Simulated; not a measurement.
# Cl3FH4Si2: the cost of one run

Program: an electronic-structure code. Level of theory: UKS r2SCAN/STO-3G. These are calculated values, not measurements.

## (1) The starting structure

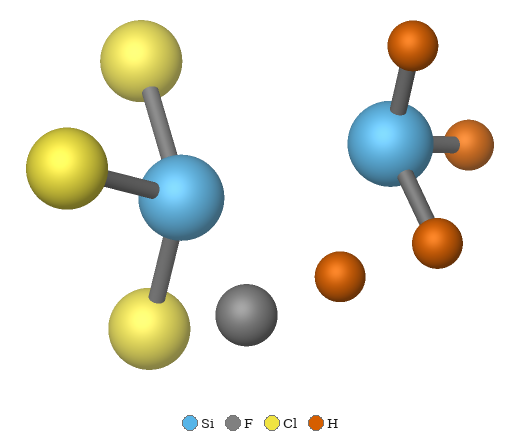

Start, viewed from a free direction; silicon blue, fluorine grey, chlorine yellow, hydrogen orange.

Coordinates:

```xyz
10

Si   -0.5089    1.1597    0.0416
F    -1.6026   -0.4314   -0.5138
Cl   -0.9641    1.9061   -1.7864
Cl   -1.8852    1.4153    1.5044
Cl    0.9233    2.5952    0.6612
H    -0.7250   -1.2404   -0.4191
Si    1.0344   -0.9184    0.1579
H     1.4147   -1.4079    1.4750
H     0.1375   -2.0986   -0.3779
H     2.1759   -0.9795   -0.7428
```

## (2) Pulling towards end A

Springs on the bonds that form and break draw the guess towards this end; the thresholds are loose.

input.yaml reads:

```yaml
crystal:
  periodic: [false, false, false]
  atoms:
    - { symbol: Si, position_ang: [-0.5089, 1.1597, 0.0416] }
    - { symbol: F, position_ang: [-1.6026, -0.4314, -0.5138] }
    - { symbol: Cl, position_ang: [-0.9641, 1.9061, -1.7864] }
    - { symbol: Cl, position_ang: [-1.8852, 1.4153, 1.5044] }
    - { symbol: Cl, position_ang: [0.9233, 2.5952, 0.6612] }
    - { symbol: H, position_ang: [-0.725, -1.2404, -0.4191] }
    - { symbol: Si, position_ang: [1.0344, -0.9184, 0.1579] }
    - { symbol: H, position_ang: [1.4147, -1.4079, 1.475] }
    - { symbol: H, position_ang: [0.1375, -2.0986, -0.3779] }
    - { symbol: H, position_ang: [2.1759, -0.9795, -0.7428] }
magnetization:
  spin_polarized: true
basis:
  gaussian: { orbitals: STO-3G }
hamiltonian:
  xc: r2scan
relax:
  f_tol: 0.15
  max_steps: 25
  restrain:
    - { distance: [0, 6], at: 3.52, k: 30.0 }
    - { distance: [5, 1], at: 2.18, k: 30.0 }
    - { distance: [0, 1], at: 1.68, k: 30.0 }
    - { distance: [5, 6], at: 1.42, k: 30.0 }
```

Started as:

```sh
$ dft run input.yaml --threads 2 --pin off --max-ram 3072MiB --backend cpu --events-out ev --progress --plain --runs-dir out
```

**Question.** How long does this run take on 2 threads of Arm Neoverse V1, shared host, and how much memory does it need?

About 1.8 min, with a peak of 0.24 GiB.
